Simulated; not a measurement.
Run report: CH3AlFS (charge +1), geometry relaxation

- system: CH3AlFS, charge +1
- method: RKS PBE0-D4/STO-3G

It belongs to a series of runs on one base structure; here: end point B relaxed. Figures and captions count atoms from 1; the log counts them from 0 in places.

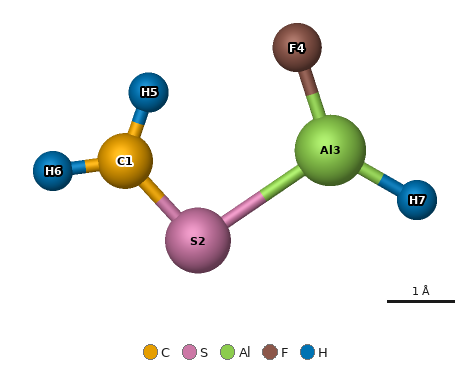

Figure 1. The structure as given in the input (ball-and-stick view, seen on its broad side; atoms are numbered from 1 in the order of the input). Sticks mark near contacts. Bond lengths as drawn: Al–F 1.63 Å, Al–H 1.50 Å, Al–S 2.40 Å, C–H 1.09 Å and C–S 1.62 Å.

Results in brief:

| quantity | value |
| --- | --- |
| outcome | converged |
| total energy | −20969.2341 eV |
| mean-field energy | −20969.1268 eV |
| largest force (length of the vector) at the end | 0.007 eV/Å |
| hardware | 1 thread of Intel Xeon @ 2.50GHz (Skylake/Cascade Lake), 189 GiB of memory available, shared host |
| wall time | 36 s |
| peak memory | 0.15 GiB |

The input:
```yaml
crystal:
  periodic: [false, false, false]
  atoms:
    - { symbol: C, position_ang: [-0.45859, 1.35922, 0.3663] }
    - { symbol: S, position_ang: [1.06913, 0.83902, 0.19099] }
    - { symbol: Al, position_ang: [2.19685, 2.89427, 0.69739] }
    - { symbol: F, position_ang: [1.03248, 3.9851, 1.00816] }
    - { symbol: H, position_ang: [-0.62761, 2.39533, 0.64232] }
    - { symbol: H, position_ang: [-1.34664, 0.74036, 0.22331] }
    - { symbol: H, position_ang: [3.69697, 2.85016, 0.64815] }
total_charge: 1
basis:
  gaussian: { orbitals: STO-3G }
hamiltonian:
  xc: pbe0
  dispersion: d4
relax:
  f_tol: 0.015
  max_steps: 40
output:
  orbitals: {}
```

Launch command:
```bash
dft run input.yaml --threads 1 --pin off --max-ram 2048MiB --backend cpu --events-out ev --progress --plain --runs-dir out
```

Output:
```
The last accepted step is kept in [file] (removed where the run ends without a failure and the disk answers)
Engine: dft, x86_64-unknown-linux-gnu
Functional definition: PBE0
  parameter a = 0.25
  parameter kappa = 0.804
  parameter beta = 0.06672455060314922
  exchange = (1 - a)*pbe_x(kappa = kappa, mu = beta*pi^2/3) + a*exact_x
  correlation = pbe_c(beta = beta)
410 factors; integrals over basis functions are off by at most 2.7e-5 eV
mean field evaluation 1: about -20965.2216 eV, gradient 2.8e1 eV
mean field evaluation 2: about -20862.6702 eV, gradient 1.7e2 eV
mean field evaluation 4: about -20968.7821 eV, gradient 8.8e0 eV
mean field evaluation 8: about -20969.0011 eV, gradient 2.3e-1 eV
mean field -20969.00128010 eV, -770.5965837440 hartree, gradient 5.3e-5 eV, S^2 0.000000; 0 other end points of the search recorded, 0 dependent functions left out
the calculation of the forces begins
reference -20969.00129485 eV, -770.5965842861 hartree; 23, 23 occupied and 8, 8 virtual orbitals, 410 factors
relax step   1: F+E_penalty+E_count = -20969.10719964 eV  Δ(F+E_penalty+E_count) = +0.000e0 eV  max|allowed force component| = 9.281e-1 eV/Å  Δτ_max = 0.0000 Å  (24 SCF iters, accepted)
these checks for a lower state are left out or cut short: starts, cluster_reference, orbital_swaps, neighbouring_geometries, increment
410 factors; integrals over basis functions are off by at most 1.8e-5 eV
mean field evaluation 16: about -20968.8585 eV, gradient 6.1e0 eV
mean field -20969.03642243 eV, -770.5978752009 hartree, gradient 1.9e-5 eV, S^2 0.000000; 0 other end points of the search recorded, 0 dependent functions left out
the calculation of the forces begins
reference -20969.03643745 eV, -770.5978757527 hartree; 23, 23 occupied and 8, 8 virtual orbitals, 410 factors
relax step   2: F+E_penalty+E_count = -20969.14368361 eV  Δ(F+E_penalty+E_count) = -3.648e-2 eV  max|allowed force component| = 8.607e-1 eV/Å  Δτ_max = 0.1836 Å  (26 SCF iters, accepted)
these checks for a lower state are left out or cut short: starts, cluster_reference, orbital_swaps, neighbouring_geometries, increment
410 factors; integrals over basis functions are off by at most 2.1e-5 eV
mean field -20968.85307425 eV, -770.5911372797 hartree, gradient 7.4e-6 eV, S^2 0.000000; 0 other end points of the search recorded, 0 dependent functions left out
the calculation of the forces begins
reference -20968.85308930 eV, -770.5911378328 hartree; 23, 23 occupied and 8, 8 virtual orbitals, 410 factors
relax step   3: F+E_penalty+E_count = -20968.96015461 eV  Δ(F+E_penalty+E_count) = +1.835e-1 eV  max|allowed force component| = 2.261e0 eV/Å  Δτ_max = 0.1883 Å  (26 SCF iters, rejected (line search))
these checks for a lower state are left out or cut short: starts, cluster_reference, orbital_swaps, neighbouring_geometries, increment
410 factors; integrals over basis functions are off by at most 2.0e-5 eV
mean field evaluation 32: about -20969.1103 eV, gradient 1.2e-1 eV
mean field -20969.11037280 eV, -770.6005928268 hartree, gradient 1.9e-5 eV, S^2 0.000000; 0 other end points of the search recorded, 0 dependent functions left out
the calculation of the forces begins
reference -20969.11038778 eV, -770.6005933773 hartree; 23, 23 occupied and 8, 8 virtual orbitals, 410 factors
relax step   4: F+E_penalty+E_count = -20969.21715799 eV  Δ(F+E_penalty+E_count) = -7.347e-2 eV  max|allowed force component| = 4.414e-1 eV/Å  Δτ_max = 0.0941 Å  (25 SCF iters, accepted)
these checks for a lower state are left out or cut short: starts, cluster_reference, orbital_swaps, neighbouring_geometries, increment
410 factors; integrals over basis functions are off by at most 2.2e-5 eV
mean field -20969.12022799 eV, -770.6009549985 hartree, gradient 8.8e-5 eV, S^2 0.000000; 0 other end points of the search recorded, 0 dependent functions left out
the calculation of the forces begins
reference -20969.12024294 eV, -770.6009555478 hartree; 23, 23 occupied and 8, 8 virtual orbitals, 410 factors
relax step   5: F+E_penalty+E_count = -20969.22726061 eV  Δ(F+E_penalty+E_count) = -1.010e-2 eV  max|allowed force component| = 2.066e-1 eV/Å  Δτ_max = 0.0186 Å  (23 SCF iters, accepted)
these checks for a lower state are left out or cut short: starts, cluster_reference, orbital_swaps, neighbouring_geometries, increment
410 factors; integrals over basis functions are off by at most 2.5e-5 eV
mean field -20969.12484679 eV, -770.6011247363 hartree, gradient 8.8e-5 eV, S^2 0.000000; 0 other end points of the search recorded, 0 dependent functions left out
the calculation of the forces begins
reference -20969.12486169 eV, -770.6011252837 hartree; 23, 23 occupied and 8, 8 virtual orbitals, 410 factors
relax step   6: F+E_penalty+E_count = -20969.23196541 eV  Δ(F+E_penalty+E_count) = -4.705e-3 eV  max|allowed force component| = 2.288e-1 eV/Å  Δτ_max = 0.0243 Å  (24 SCF iters, accepted)
these checks for a lower state are left out or cut short: starts, cluster_reference, orbital_swaps, neighbouring_geometries, increment
410 factors; integrals over basis functions are off by at most 2.5e-5 eV
mean field -20969.12499965 eV, -770.6011303536 hartree, gradient 7.4e-5 eV, S^2 0.000000; 0 other end points of the search recorded, 0 dependent functions left out
the calculation of the forces begins
reference -20969.12501454 eV, -770.6011309009 hartree; 23, 23 occupied and 8, 8 virtual orbitals, 410 factors
relax step   7: F+E_penalty+E_count = -20969.23213712 eV  Δ(F+E_penalty+E_count) = -1.717e-4 eV  max|allowed force component| = 2.201e-1 eV/Å  Δτ_max = 0.0027 Å  (18 SCF iters, accepted)
these checks for a lower state are left out or cut short: starts, cluster_reference, orbital_swaps, neighbouring_geometries, increment
410 factors; integrals over basis functions are off by at most 2.6e-5 eV
mean field -20969.12516686 eV, -770.6011364985 hartree, gradient 8.7e-5 eV, S^2 0.000000; 0 other end points of the search recorded, 0 dependent functions left out
the calculation of the forces begins
reference -20969.12518172 eV, -770.6011370447 hartree; 23, 23 occupied and 8, 8 virtual orbitals, 410 factors
relax step   8: F+E_penalty+E_count = -20969.23256099 eV  Δ(F+E_penalty+E_count) = -4.239e-4 eV  max|allowed force component| = 1.498e-1 eV/Å  Δτ_max = 0.0340 Å  (22 SCF iters, accepted)
these checks for a lower state are left out or cut short: starts, cluster_reference, orbital_swaps, neighbouring_geometries, increment
410 factors; integrals over basis functions are off by at most 2.7e-5 eV
mean field -20969.12671845 eV, -770.6011935183 hartree, gradient 8.8e-5 eV, S^2 0.000000; 0 other end points of the search recorded, 0 dependent functions left out
the calculation of the forces begins
reference -20969.12673330 eV, -770.6011940642 hartree; 23, 23 occupied and 8, 8 virtual orbitals, 410 factors
relax step   9: F+E_penalty+E_count = -20969.23408200 eV  Δ(F+E_penalty+E_count) = -1.521e-3 eV  max|allowed force component| = 1.836e-2 eV/Å  Δτ_max = 0.0099 Å  (24 SCF iters, accepted)
these checks for a lower state are left out or cut short: starts, cluster_reference, orbital_swaps, neighbouring_geometries, increment
410 factors; integrals over basis functions are off by at most 2.7e-5 eV
mean field evaluation 64: about -20969.1267 eV, gradient 1.6e-4 eV
mean field -20969.12674501 eV, -770.6011944945 hartree, gradient 9.8e-6 eV, S^2 0.000000; 0 other end points of the search recorded, 0 dependent functions left out
the calculation of the forces begins
reference -20969.12675987 eV, -770.6011950405 hartree; 23, 23 occupied and 8, 8 virtual orbitals, 410 factors
relax step  10: F+E_penalty+E_count = -20969.23409437 eV  Δ(F+E_penalty+E_count) = -1.237e-5 eV  max|allowed force component| = 6.542e-3 eV/Å  Δτ_max = 0.0021 Å  (20 SCF iters, accepted)
```

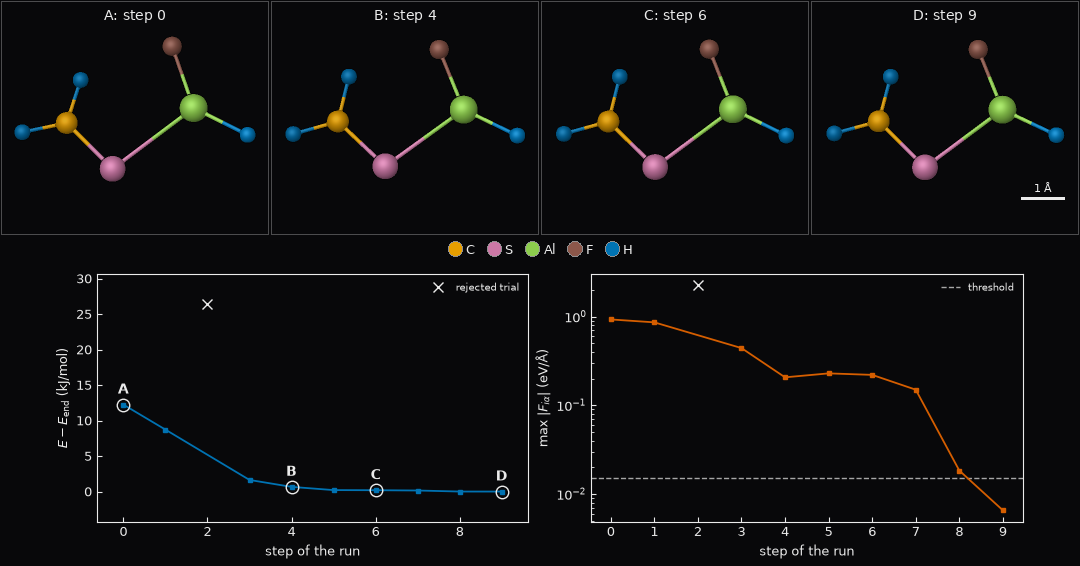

Figure 2. Frames of the relaxation (ball-and-stick view, seen at a tilt) above the curves, on which the letters mark them (the first geometry is step 0 here and step 1 in the log).

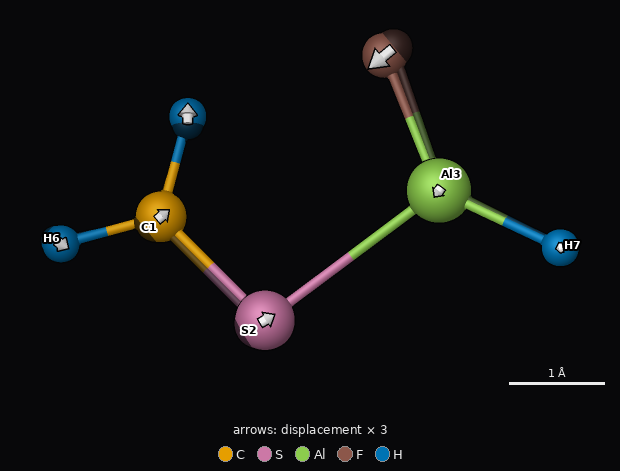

Figure 3. Start (faint) and end (solid) with the displacements as white arrows, magnified 3 times (ball-and-stick view, seen at a tilt). The two geometries are laid on each other by the best rigid fit. The largest move after the best rigid fit is that of F4, 0.12 Å. Largest moves by element: F 0.12 Å, H 0.08 Å, S 0.07 Å, C 0.06 Å, Al 0.05 Å. Among the contacts that change: S2–Al3 2.398 → 2.286 Å, C1–H5 1.085 → 1.111 Å, Al3–H7 1.502 → 1.484 Å, C1–S2 1.623 → 1.635 Å. Among the angles that change: S2–C1–H6 124.7° → 121.2°, S2–C1–H5 118.7° → 121.6°, S2–Al3–F4 106.2° → 103.4°. The energy falls by 12.2 kJ/mol in 9 geometry steps. The largest force component goes from 0.93 to 0.0065 eV/Å. The line search rejected the trial step at point 2 (counted from 0) and went back. (Atoms are counted from 1 in the order of the input.)

```
410 factors; integrals over basis functions are off by at most 2.7e-5 eV
mean field -20969.12674501 eV, -770.6011944945 hartree, gradient 9.8e-6 eV, S^2 0.000000; 1 other end points of the search recorded, 0 dependent functions left out
the calculation of the forces begins
reference -20969.12675987 eV, -770.6011950405 hartree; 23, 23 occupied and 8, 8 virtual orbitals, 410 factors
Total energy: -20969.23410923 eV, -770.6051400568 hartree
Atom 0 at    -0.434170     1.416664     0.378589 Å, force    -0.000947     0.001570     0.000217 eV/Å
Atom 1 at     1.104521     0.891711     0.204351 Å, force    -0.003537     0.000731     0.000288 eV/Å
Atom 2 at     2.189566     2.845580     0.685520 Å, force     0.006542     0.000616     0.000372 eV/Å
Atom 3 at     0.984980     3.877831     0.982532 Å, force    -0.002506     0.000632     0.000230 eV/Å
Atom 4 at    -0.663440     2.467709     0.657377 Å, force     0.002323    -0.000156    -0.000214 eV/Å
Atom 5 at    -1.292135     0.736665     0.222877 Å, force     0.002337    -0.002056    -0.000431 eV/Å
Atom 6 at     3.673268     2.827302     0.645374 Å, force    -0.004212    -0.001337    -0.000461 eV/Å
Dipole moment:    -0.045250    -0.122000    -0.030507 e Å
```

Trajectory as extended XYZ (Å, eV, eV/Å), 10 frames, from step=1 to step=10:
```
7
Properties=species:S:1:pos:R:3:forces:R:3 step=1 energy=-20969.10720
C    -0.4586    1.3592    0.3663    0.4138   0.0084  -0.0206
S     1.0691    0.8390    0.1910    0.8298   0.6385   0.1454
Al    2.1968    2.8943    0.6974   -0.3247  -0.4951  -0.1215
F     1.0325    3.9851    1.0082    0.2651  -0.5754  -0.1538
H    -0.6276    2.3953    0.6423   -0.4994   0.9281   0.2574
H    -1.3466    0.7404    0.2233   -0.3159  -0.4649  -0.1067
H     3.6970    2.8502    0.6482   -0.3687  -0.0396  -0.0002
7
Properties=species:S:1:pos:R:3:forces:R:3 step=2 energy=-20969.14368
C    -0.4675    1.4222    0.3282   -0.0889   0.2217   0.8542
S     1.0923    0.9523    0.2213    0.1097  -0.8607  -0.3970
Al    2.2575    2.8469    0.6863   -0.7722   0.5625   0.1343
F     0.9801    3.8126    0.9736    0.5535   0.0531   0.0080
H    -0.7290    2.4520    0.6549    0.0132   0.0742  -0.2680
H    -1.3148    0.7078    0.2569    0.2469   0.0228  -0.3169
H     3.7440    2.8697    0.6554   -0.0622  -0.0736  -0.0146
7
Properties=species:S:1:pos:R:3:forces:R:3 step=3 energy=-20968.96016 accepted=F
C    -0.4496    1.3732    0.5091   -1.2441   1.0774  -2.2611
S     1.1038    0.9288    0.2046   -0.1120  -0.4987   0.4016
Al    2.2372    2.8534    0.6745   -0.6023   0.3335   0.1898
F     0.9867    3.8436    0.9887    0.4364  -0.0726  -0.0832
H    -0.7139    2.4879    0.6111    0.3493  -1.3475   0.6488
H    -1.3247    0.7170    0.1503    1.2214   0.5429   1.1322
H     3.7231    2.8596    0.6382   -0.0486  -0.0351  -0.0280
7
Properties=species:S:1:pos:R:3:forces:R:3 step=4 energy=-20969.21716
C    -0.4622    1.3992    0.3624   -0.0584   0.3448   0.2935
S     1.0951    0.9307    0.2139    0.1193  -0.3355  -0.1341
Al    2.2281    2.8633    0.6903   -0.4414   0.2680   0.0655
F     1.0147    3.8993    0.9859    0.3252  -0.1679  -0.0456
H    -0.7193    2.4429    0.6563   -0.0567  -0.1358  -0.1082
H    -1.3090    0.6951    0.2220    0.1970   0.0607  -0.0679
H     3.7151    2.8331    0.6457   -0.0850  -0.0342  -0.0032
7
Properties=species:S:1:pos:R:3:forces:R:3 step=5 energy=-20969.22726
C    -0.4523    1.4061    0.3677   -0.0570   0.1954   0.1798
S     1.0993    0.9199    0.2092    0.0760  -0.2066  -0.0798
Al    2.2159    2.8611    0.6879   -0.1914   0.0111   0.0037
F     1.0057    3.8862    0.9874    0.0581   0.0497   0.0100
H    -0.7044    2.4527    0.6509   -0.0231  -0.0903  -0.0619
H    -1.3013    0.7062    0.2272    0.1457   0.0565  -0.0465
H     3.6996    2.8313    0.6464   -0.0084  -0.0158  -0.0054
7
Properties=species:S:1:pos:R:3:forces:R:3 step=6 energy=-20969.23196
C    -0.4410    1.4093    0.3706   -0.0467   0.0233   0.1249
S     1.1040    0.9016    0.2053    0.0426   0.0587  -0.0159
Al    2.1960    2.8616    0.6890    0.0658  -0.2288  -0.0637
F     1.0028    3.8994    0.9832   -0.1490   0.1239   0.0390
H    -0.6841    2.4548    0.6621   -0.0187  -0.0534  -0.0612
H    -1.2930    0.7165    0.2210    0.0797   0.0660  -0.0259
H     3.6779    2.8203    0.6454    0.0263   0.0103   0.0028
7
Properties=species:S:1:pos:R:3:forces:R:3 step=7 energy=-20969.23214
C    -0.4403    1.4096    0.3709   -0.0423   0.0297   0.1216
S     1.1040    0.9004    0.2050    0.0415   0.0591  -0.0145
Al    2.1954    2.8606    0.6888    0.0583  -0.2201  -0.0613
F     1.0011    3.8977    0.9829   -0.1411   0.1159   0.0367
H    -0.6816    2.4557    0.6620   -0.0181  -0.0529  -0.0592
H    -1.2933    0.7185    0.2214    0.0741   0.0585  -0.0260
H     3.6773    2.8210    0.6456    0.0276   0.0097   0.0027
7
Properties=species:S:1:pos:R:3:forces:R:3 step=8 energy=-20969.23256
C    -0.4336    1.4126    0.3877   -0.0236   0.0870  -0.1211
S     1.1054    0.8930    0.2022    0.0164  -0.0028   0.0326
Al    2.1922    2.8503    0.6853    0.0243  -0.1498  -0.0335
F     0.9812    3.8706    0.9775   -0.1005   0.1209   0.0326
H    -0.6622    2.4665    0.6591    0.0121  -0.0350   0.0409
H    -1.2947    0.7395    0.2175    0.0323  -0.0257   0.0494
H     3.6742    2.8309    0.6473    0.0390   0.0054  -0.0009
7
Properties=species:S:1:pos:R:3:forces:R:3 step=9 energy=-20969.23408
C    -0.4337    1.4167    0.3788    0.0105   0.0022  -0.0017
S     1.1054    0.8923    0.2041   -0.0184   0.0019   0.0016
Al    2.1894    2.8466    0.6857   -0.0067  -0.0055  -0.0012
F     0.9836    3.8777    0.9821    0.0015   0.0029   0.0009
H    -0.6628    2.4678    0.6577    0.0027  -0.0003   0.0003
H    -1.2919    0.7371    0.2229    0.0030  -0.0054  -0.0006
H     3.6726    2.8253    0.6452    0.0074   0.0043   0.0008
7
Properties=species:S:1:pos:R:3:forces:R:3 step=10 energy=-20969.23409
C    -0.4342    1.4167    0.3786   -0.0009   0.0016   0.0002
S     1.1045    0.8917    0.2044   -0.0035   0.0007   0.0003
Al    2.1896    2.8456    0.6855    0.0065   0.0006   0.0004
F     0.9850    3.8778    0.9825   -0.0025   0.0006   0.0002
H    -0.6634    2.4677    0.6574    0.0023  -0.0002  -0.0002
H    -1.2921    0.7367    0.2229    0.0023  -0.0021  -0.0004
H     3.6733    2.8273    0.6454   -0.0042  -0.0013  -0.0005
```

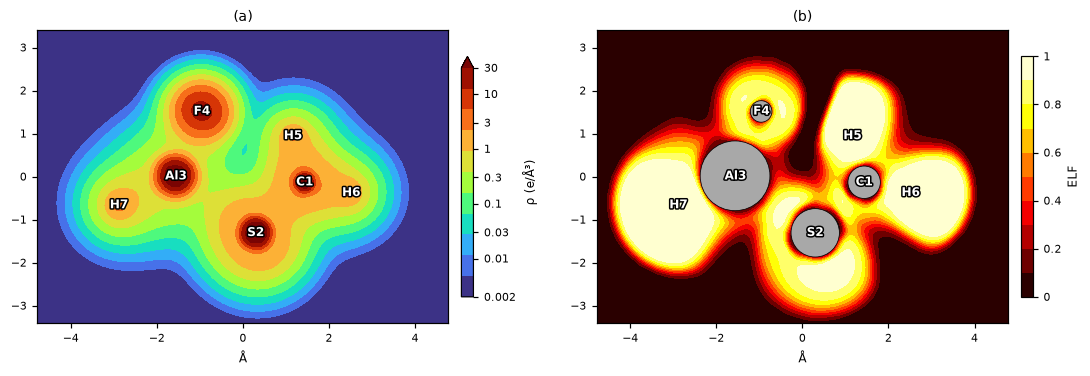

Figure 4. (a) total electron density; (b) electron localisation function on the molecular plane. Grey discs, where drawn, cover atomic cores. Atoms in the plane: C, S, Al, F and H. C–S (1.64 Å): ρ is about 1.4 e/Å³ halfway; the ELF peaks at about 0.90 between the atoms (a shared electron pair). C–H (1.11 Å): ρ is about 1.9 e/Å³ halfway; the ELF climbs to about 1 towards the hydrogen, as it does in any bond to H (a covalent bond by its length). Al–H (1.48 Å): ρ is about 0.64 e/Å³ halfway; the ELF climbs to about 1 towards the hydrogen.

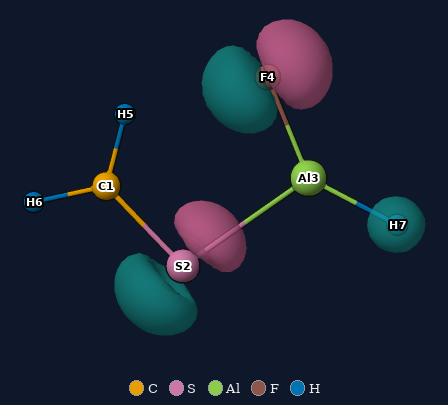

Figure 5. One frontier orbital at ±0.2 Å⁻³ᐟ² (teal and pink are the two phases), seen face on. The HOMO, at −11.57 eV.
